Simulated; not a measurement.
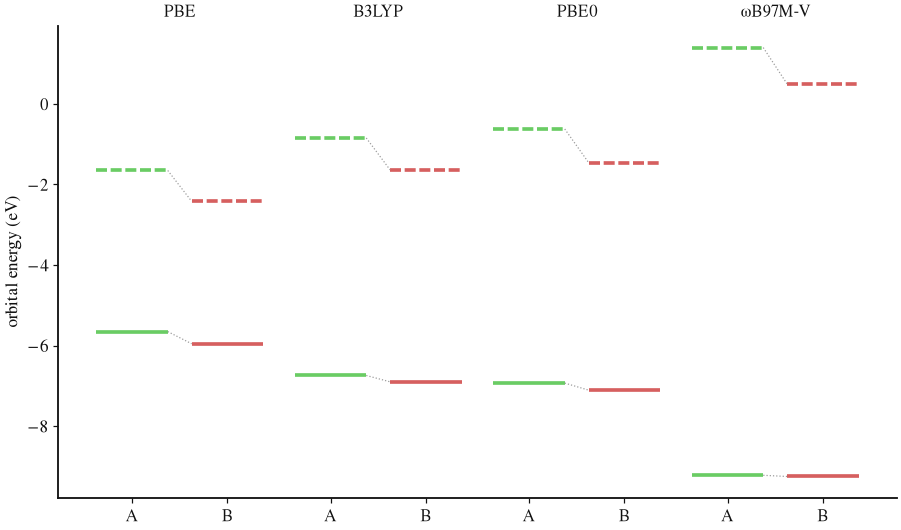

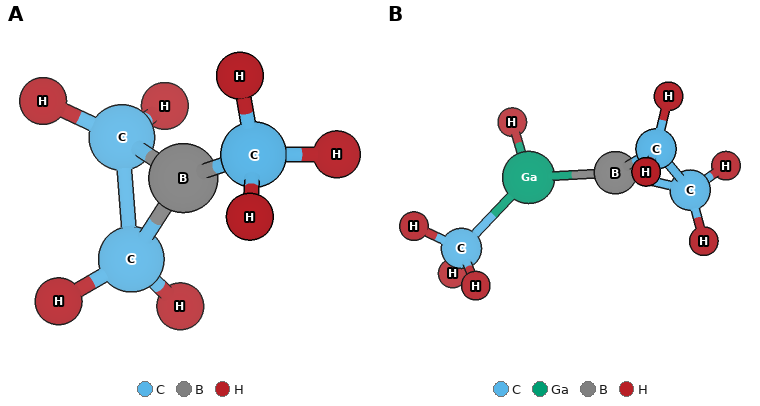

One change: A, C₃H₇B (SMILES CB1CC1), becomes B, C₃H₈BGa (SMILES [CH3][GaH][B]1CC1). CH₃ on B is replaced by CH₄Ga (bound through Ga). HOMO (solid) and LUMO (dashed) computed in def2-TZVPP at PBE0-D4/def2-TZVP geometries, both minima by their frequencies, gas phase. Empty levels above zero depend strongly on the basis.

**What does the change do to HOMO and LUMO?**

PBE: the HOMO falls by 0.30 eV, the LUMO falls by 0.76 eV, and the separation goes from 4.00 to 3.54 eV. B3LYP: the HOMO falls by 0.16 eV, the LUMO falls by 0.79 eV, and the separation goes from 5.90 to 5.26 eV. PBE0: the HOMO falls by 0.17 eV, the LUMO falls by 0.83 eV, and the separation goes from 6.31 to 5.65 eV. ωB97M-V: the HOMO falls by 0.03 eV, the LUMO falls by 0.90 eV, and the separation goes from 10.62 to 9.75 eV.

**Do the functionals agree on the effect?**

They agree on the direction for both levels; the HOMO shift lies between −0.30 and −0.03 eV and the LUMO shift between −0.90 and −0.76 eV, while the separations themselves differ by up to 6.6 eV between functionals.

Note: one conformer of each flexible molecule.
